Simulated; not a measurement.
# ZnH₄O₂: nudged elastic band

System: ZnH₄O₂.
Method: RKS PBE/def2-SVP.

It belongs to a series of runs on one base structure; here: band between the two ends. Figures and captions count atoms from 1; the log counts them from 0 in places.

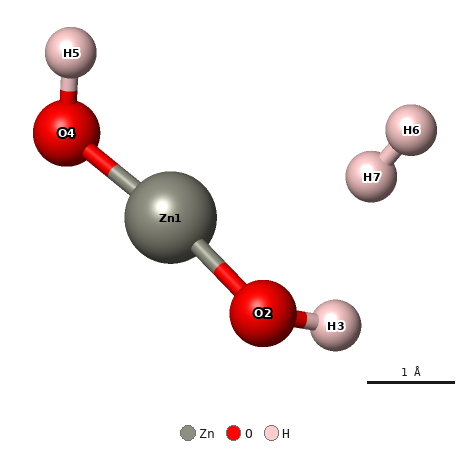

*The input geometry (ball-and-stick view, seen at a tilt; atoms are numbered from 1 in the order of the input). Sticks mark near contacts.*

Results in brief

```csv
quantity,value
outcome,converged
"highest image above the start",0.721 eV
"highest image above the end",1.344 eV
hardware,"2 threads of Arm Neoverse V1, 24 GiB of memory available, shared host"
wall time,1.7 min (CPU time 3.3 min)
peak memory,0.15 GiB
```

Whether the highest image is a saddle point, and of what order, was not checked.

The input
```yaml
crystal:
  periodic: [false, false, false]
  atoms:
    - { symbol: Zn, position_ang: [-0.502276, -0.001968, -0.172291] }
    - { symbol: O, position_ang: [-0.261734, 0.343367, 1.56685] }
    - { symbol: H, position_ang: [-0.476044, -0.435756, 2.11383] }
    - { symbol: O, position_ang: [-0.83356, -0.178866, -1.911353] }
    - { symbol: H, position_ang: [-0.029273, -0.451243, -2.391667] }
    - { symbol: H, position_ang: [2.583098, -0.834579, 1.84812] }
    - { symbol: H, position_ang: [1.897888, -0.481555, 1.774313] }
basis:
  gaussian: { orbitals: def2-SVP }
hamiltonian:
  xc: pbe
neb:
  order_check: false
  images: 5
  f_tol: 0.05
  max_iterations: 60
  final_atoms:
    - { symbol: Zn, position_ang: [1.3613367, -0.3363707, 0.05654961] }
    - { symbol: O, position_ang: [-0.08154978, 0.08334714, 1.69200081] }
    - { symbol: H, position_ang: [-0.66299735, -0.00773772, 0.8672725] }
    - { symbol: O, position_ang: [-0.32172522, -0.48258357, -0.69936897] }
    - { symbol: H, position_ang: [-0.48039029, -0.23312622, -1.62469508] }
    - { symbol: H, position_ang: [2.87488688, -0.37521345, 0.29341227] }
    - { symbol: H, position_ang: [-0.31146194, -0.68891548, 2.24263086] }
  initial_path:
    images:
      - { positions_ang: [[-0.502276, -0.001968, -0.172291], [-0.261734, 0.343367, 1.56685], [-0.476044, -0.435756, 2.11383], [-0.83356, -0.178866, -1.911353], [-0.029273, -0.451243, -2.391667], [2.583098, -0.834579, 1.84812], [1.897888, -0.481555, 1.774313]] }
      - { positions_ang: [[-0.3419632, -8.481e-05, -0.10760469], [-0.147194, 0.21842343, 1.76422934], [-0.58672561, -0.39921172, 2.25410836], [-0.59159962, -0.10821775, -1.86287094], [0.02633834, -0.59297915, -2.30452685], [2.29497873, -0.71168938, 1.40557014], [1.72426436, -0.44684061, 1.67889663]] }
      - { positions_ang: [[-0.18165041, 0.00179837, -0.04291837], [-0.032654, 0.09347987, 1.96160868], [-0.69740721, -0.36266745, 2.39438671], [-0.34963924, -0.0375695, -1.81438887], [0.08194968, -0.73471531, -2.2173867], [2.00685945, -0.58879977, 0.96302028], [1.55064073, -0.41212622, 1.58348026]] }
      - { positions_ang: [[-0.02133761, 0.00368156, 0.02176794], [0.081886, -0.0314637, 2.15898803], [-0.80808882, -0.32612317, 2.53466507], [-0.10767885, 0.03307876, -1.76590681], [0.13756102, -0.87645146, -2.13024655], [1.71874018, -0.46591015, 0.52047043], [1.37701709, -0.37741184, 1.48806389]] }
      - { positions_ang: [[0.43955383, -0.1096692, 0.03336183], [0.0274074, 0.00680658, 2.00332562], [-0.759725, -0.21999469, 1.97886755], [-0.17902764, -0.13880868, -1.41039419], [-0.06842275, -0.66200971, -1.96172939], [2.10412241, -0.43567792, 0.44478437], [0.81419075, -0.48124639, 1.73958621]] }
      - { positions_ang: [[0.90044527, -0.22301995, 0.04495572], [-0.02707119, 0.04507686, 1.84766321], [-0.71136117, -0.1138662, 1.42307003], [-0.25037643, -0.31069613, -1.05488158], [-0.27440652, -0.44756797, -1.79321224], [2.48950464, -0.40544568, 0.36909832], [0.2513644, -0.58508093, 1.99110854]] }
      - { positions_ang: [[1.3613367, -0.3363707, 0.05654961], [-0.08154978, 0.08334714, 1.69200081], [-0.66299735, -0.00773772, 0.8672725], [-0.32172522, -0.48258357, -0.69936897], [-0.48039029, -0.23312622, -1.62469508], [2.87488688, -0.37521345, 0.29341227], [-0.31146194, -0.68891548, 2.24263086]] }
```

Launch command:
```bash
dft run input.yaml --threads 2 --pin off --max-ram 3072MiB --backend cpu --events-out ev --progress --plain --runs-dir out
```

Log
```
Engine: dft, aarch64-unknown-linux-gnu
Functional definition: PBE
  parameter kappa = 0.804
  parameter beta = 0.06672455060314922
  exchange = pbe_x(kappa = kappa, mu = beta*pi^2/3)
  correlation = pbe_c(beta = beta)
876 factors; their error is unknown
mean field evaluation 1: about -52541.3996 eV, gradient 9.5e1 eV
mean field evaluation 2: about -52421.8217 eV, gradient 2.3e2 eV
mean field evaluation 4: about -52555.5597 eV, gradient 2.9e1 eV
mean field evaluation 8: about -52556.7060 eV, gradient 5.2e-2 eV
mean field evaluation 16: about -52556.6761 eV, gradient 1.9e-5 eV
mean field -52556.67606203 eV, -1931.4222210850 hartree, gradient 1.9e-5 eV, S^2 0.000000; 0 other end points of the search recorded, 0 dependent functions left out
the calculation of the forces begins
reference -52556.67610989 eV, -1931.4222228437 hartree; 25, 25 occupied and 54, 54 virtual orbitals, 876 factors
876 factors; their error is unknown
mean field evaluation 32: about -52557.2988 eV, gradient 5.3e-5 eV
mean field -52557.29881011 eV, -1931.4451066550 hartree, gradient 5.3e-5 eV, S^2 0.000000; 0 other end points of the search recorded, 0 dependent functions left out
[... from here on the field's lines of each further geometry are left out, up to the last ...]
NEB iter   1: max|band force component| = 3.525e1 eV/Å  barrier→ = 7.4779 eV  barrier← = 8.1007 eV  Δτ_max = 0.2000 Å  (177 SCF iters)
NEB iter   2: max|band force component| = 4.099e0 eV/Å  barrier→ = 1.0137 eV  barrier← = 1.6364 eV  Δτ_max = 0.1945 Å  (152 SCF iters)
NEB iter   3: max|band force component| = 1.327e0 eV/Å  barrier→ = 0.9645 eV  barrier← = 1.5873 eV  Δτ_max = 0.1935 Å  (155 SCF iters)
NEB iter   4: max|band force component| = 1.290e0 eV/Å  barrier→ = 0.8496 eV  barrier← = 1.4724 eV  Δτ_max = 0.0986 Å  (147 SCF iters)
NEB iter   5: max|band force component| = 1.417e0 eV/Å  barrier→ = 0.6462 eV  barrier← = 1.2690 eV  Δτ_max = 0.0505 Å  (139 SCF iters)
NEB iter   6: max|band force component| = 1.192e0 eV/Å  barrier→ = 0.5281 eV  barrier← = 1.1509 eV  Δτ_max = 0.1018 Å  (136 SCF iters)
NEB iter   7: max|band force component| = 1.158e0 eV/Å  barrier→ = 0.3156 eV  barrier← = 0.9383 eV  Δτ_max = 0.0501 Å  (141 SCF iters)
NEB iter   8: max|band force component| = 5.766e-1 eV/Å  barrier→ = 0.3266 eV  barrier← = 0.9494 eV  CI = image 2  Δτ_max = 0.0985 Å  (133 SCF iters)
NEB iter   9: max|band force component| = 1.045e0 eV/Å  barrier→ = 0.4407 eV  barrier← = 1.0635 eV  CI = image 2  Δτ_max = 0.0497 Å  (134 SCF iters)
NEB iter  10: max|band force component| = 7.379e-1 eV/Å  barrier→ = 0.4555 eV  barrier← = 1.0783 eV  CI = image 2  Δτ_max = 0.0987 Å  (134 SCF iters)
NEB iter  11: max|band force component| = 6.497e-1 eV/Å  barrier→ = 0.4912 eV  barrier← = 1.1140 eV  CI = image 2  Δτ_max = 0.1914 Å  (133 SCF iters)
NEB iter  12: max|band force component| = 6.267e-1 eV/Å  barrier→ = 0.5533 eV  barrier← = 1.1760 eV  CI = image 2  Δτ_max = 0.1862 Å  (147 SCF iters)
NEB iter  13: max|band force component| = 4.738e-1 eV/Å  barrier→ = 0.7172 eV  barrier← = 1.3400 eV  CI = image 2  Δτ_max = 0.0980 Å  (140 SCF iters)
NEB iter  14: max|band force component| = 3.552e-1 eV/Å  barrier→ = 0.7361 eV  barrier← = 1.3588 eV  CI = image 2  Δτ_max = 0.0978 Å  (132 SCF iters)
NEB iter  15: max|band force component| = 2.138e-1 eV/Å  barrier→ = 0.7365 eV  barrier← = 1.3592 eV  CI = image 2  Δτ_max = 0.1782 Å  (132 SCF iters)
NEB iter  16: max|band force component| = 2.166e-1 eV/Å  barrier→ = 0.7276 eV  barrier← = 1.3503 eV  CI = image 2  Δτ_max = 0.0691 Å  (142 SCF iters)
NEB iter  17: max|band force component| = 7.610e-2 eV/Å  barrier→ = 0.7217 eV  barrier← = 1.3444 eV  CI = image 2  Δτ_max = 0.0111 Å  (132 SCF iters)
the calculation of the forces begins
reference -52557.15221374 eV, -1931.4397193377 hartree; 25, 25 occupied and 54, 54 virtual orbitals, 876 factors
876 factors; their error is unknown
mean field -52555.95496776 eV, -1931.3957213595 hartree, gradient 7.4e-6 eV, S^2 0.000000; 1 other end points of the search recorded, 0 dependent functions left out
the calculation of the forces begins
reference -52555.95501386 eV, -1931.3957230536 hartree; 25, 25 occupied and 54, 54 virtual orbitals, 876 factors
NEB iter  18: max|band force component| = 3.799e-2 eV/Å  barrier→ = 0.7211 eV  barrier← = 1.3438 eV  CI = image 2  Δτ_max = 0.0000 Å  (244 SCF iters)
```

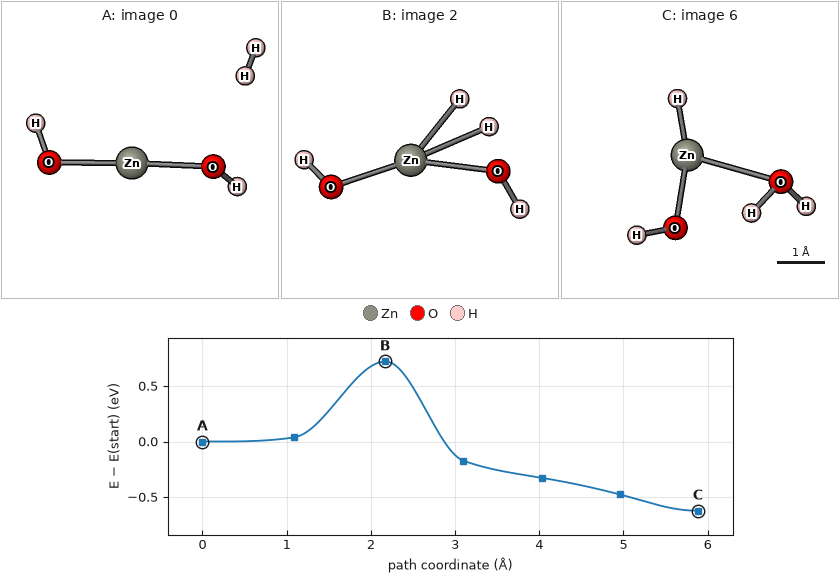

*Images of the last band (counted from 0; ball-and-stick, seen at a tilt) above the energy along the path; the line is a cubic interpolation that uses the forces.*

The highest image is number 2, 0.721 eV above the start and 1.344 eV above the end (the climbing image); the end lies 0.623 eV below the start. The path is 5.88 Å long. The band converged in 18 iterations.

```
Total energy: -52555.95501386 eV, -1931.3957230536 hartree
Atom 0 at     0.234597    -0.178429    -0.005568 Å, force    -0.028773    -0.014311    -0.021738 eV/Å
Atom 1 at     0.023570     0.195009     1.900748 Å, force    -0.009838     0.035325     0.010252 eV/Å
Atom 2 at    -0.596631    -0.360116     2.414875 Å, force     0.001834    -0.012572    -0.005221 eV/Å
Atom 3 at    -0.501990    -0.226265    -1.645462 Å, force     0.036782    -0.005034     0.019494 eV/Å
Atom 4 at     0.162601    -0.521661    -2.296262 Å, force    -0.021124     0.008902    -0.009601 eV/Å
Atom 5 at     1.856043    -0.602435     0.879847 Å, force     0.014660     0.000004     0.002877 eV/Å
Atom 6 at     1.199909    -0.346703     1.579625 Å, force     0.006459    -0.012314     0.003937 eV/Å
Dipole moment:     0.108839    -0.281371     0.133399 e Å
this run last wrote the band of iteration 18 to [file]
```

The last band as extended XYZ (Å, eV, eV/Å)
```
7
Properties=species:S:1:pos:R:3:forces:R:3 image=0 energy=-52556.67606
Zn   -0.5023   -0.0020   -0.1723    0.0009  -0.0019  -0.0020
O    -0.2617    0.3434    1.5669   -0.0027   0.0082  -0.0086
H    -0.4760   -0.4358    2.1138   -0.0022  -0.0074   0.0115
O    -0.8336   -0.1789   -1.9114    0.0050   0.0028   0.0088
H    -0.0293   -0.4512   -2.3917   -0.0025  -0.0014  -0.0095
H     2.5831   -0.8346    1.8481   -0.0109   0.0058  -0.0013
H     1.8979   -0.4816    1.7743    0.0125  -0.0061   0.0011
7
Properties=species:S:1:pos:R:3:forces:R:3 image=1 energy=-52556.63924
Zn   -0.3705   -0.0187    0.0223   -0.0956   0.0214   0.0036
O    -0.3294    0.3549    1.7780   -0.0500   0.0273  -0.0136
H    -0.6593   -0.3943    2.3098   -0.0042  -0.0065  -0.0147
O    -0.5345   -0.2033   -1.7391   -0.0115   0.0050  -0.0162
H     0.2855   -0.5339   -2.1503    0.0151  -0.0017   0.0253
H     2.3092   -0.7852    1.1462    0.0746  -0.0311   0.0342
H     1.6771   -0.4602    1.4608    0.0715  -0.0143  -0.0185
7
Properties=species:S:1:pos:R:3:forces:R:3 image=2 energy=-52555.95497
Zn    0.2346   -0.1784   -0.0056   -0.0288  -0.0143  -0.0217
O     0.0236    0.1950    1.9007   -0.0098   0.0353   0.0103
H    -0.5966   -0.3601    2.4149    0.0018  -0.0126  -0.0052
O    -0.5020   -0.2263   -1.6455    0.0368  -0.0050   0.0195
H     0.1626   -0.5217   -2.2963   -0.0211   0.0089  -0.0096
H     1.8560   -0.6024    0.8798    0.0147   0.0000   0.0029
H     1.1999   -0.3467    1.5796    0.0065  -0.0123   0.0039
7
Properties=species:S:1:pos:R:3:forces:R:3 image=3 energy=-52556.84900
Zn    0.7166   -0.3258   -0.1970    0.1642  -0.0495  -0.0688
O    -0.0388    0.1795    1.8797   -0.0110   0.0119  -0.0113
H    -0.6209   -0.4646    2.3287   -0.0115  -0.0133  -0.0309
O    -0.5269   -0.2536   -1.4982    0.0038   0.0046   0.0485
H    -0.0785   -0.4775   -2.3359   -0.0862   0.0144  -0.0128
H     2.0489   -0.5565    0.5992    0.0612  -0.0202  -0.0910
H     0.8776   -0.1421    2.0513   -0.1205   0.0522   0.1663
7
Properties=species:S:1:pos:R:3:forces:R:3 image=4 energy=-52557.00278
Zn    0.9846   -0.3004   -0.1968    0.0384   0.0000  -0.0022
O    -0.0153    0.0886    1.7479    0.0132  -0.0057  -0.0169
H    -0.8509   -0.3985    1.8835   -0.0275   0.0169  -0.0599
O    -0.4929   -0.2566   -1.2370   -0.0015  -0.0058   0.0406
H    -0.2581   -0.4244   -2.1680   -0.0348  -0.0014   0.0267
H     2.4058   -0.4781    0.3875    0.0518   0.0084  -0.0354
H     0.6047   -0.2710    2.4107   -0.0396  -0.0124   0.0471
7
Properties=species:S:1:pos:R:3:forces:R:3 image=5 energy=-52557.15217
Zn    1.1986   -0.2577   -0.0993    0.0428   0.0056   0.0132
O    -0.0239    0.0631    1.7100    0.0129   0.0050  -0.0065
H    -0.8595   -0.2507    1.3008    0.0136   0.0425  -0.1178
O    -0.4112   -0.2513   -0.9456   -0.0017  -0.0132   0.0748
H    -0.3590   -0.3874   -1.9080   -0.0509  -0.0127   0.0655
H     2.6669   -0.4103    0.3233    0.0592   0.0193  -0.0362
H     0.1663   -0.5464    2.4467   -0.0759  -0.0465   0.0069
7
Properties=species:S:1:pos:R:3:forces:R:3 image=6 energy=-52557.29881
Zn    1.3613   -0.3364    0.0566    0.0029  -0.0072   0.0031
O    -0.0815    0.0833    1.6920   -0.0086   0.0092  -0.0036
H    -0.6630   -0.0077    0.8673    0.0012  -0.0040   0.0078
O    -0.3217   -0.4826   -0.6994   -0.0159   0.0030  -0.0107
H    -0.4804   -0.2331   -1.6247    0.0158  -0.0001   0.0071
H     2.8749   -0.3752    0.2934   -0.0033   0.0021  -0.0037
H    -0.3115   -0.6889    2.2426    0.0078  -0.0030   0.0000
```
